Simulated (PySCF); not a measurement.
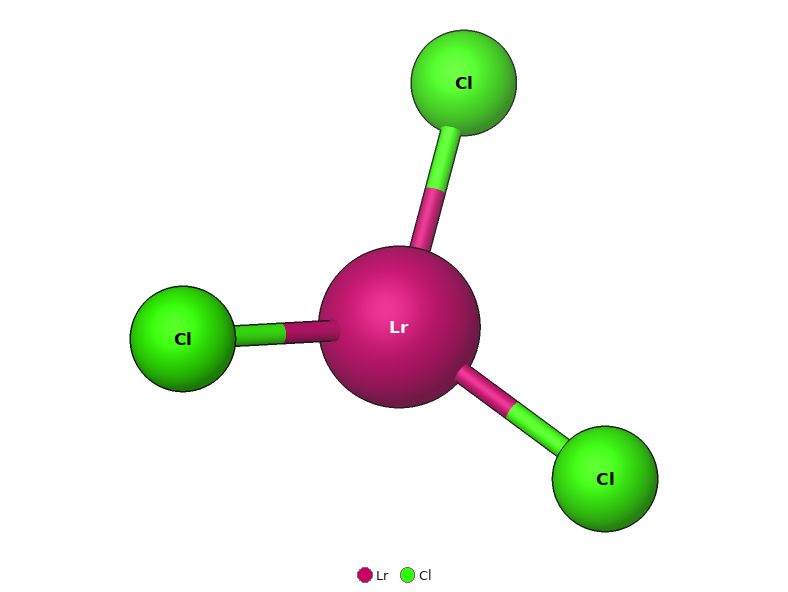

The species is neutral and a spin singlet. The geometry was computed by an optimisation with PBE/RSC97/def2-SVP with core potentials. Level of theory: RKS-based PBE, Lr Stuttgart RSC 1997 with ECP60, Cl def2-SVP; scalar-relativistic core potentials; density fitting (PySCF 2.14.0).

Give the HOMO energy (Kohn–Sham orbital) at this level.

−7.66 eV.

Give the harmonic zero-point energy at this level.

7.2 kJ/mol.

What is the HOMO–LUMO gap?

3.76 eV.

Estimate the mean static polarisability.

67.0 bohr³.

The search tried a few shapes and spins; others may lie lower.

The PySCF run behind this (4 atoms in its input) needed 60 s of wall time on 4 threads (processor not recorded).
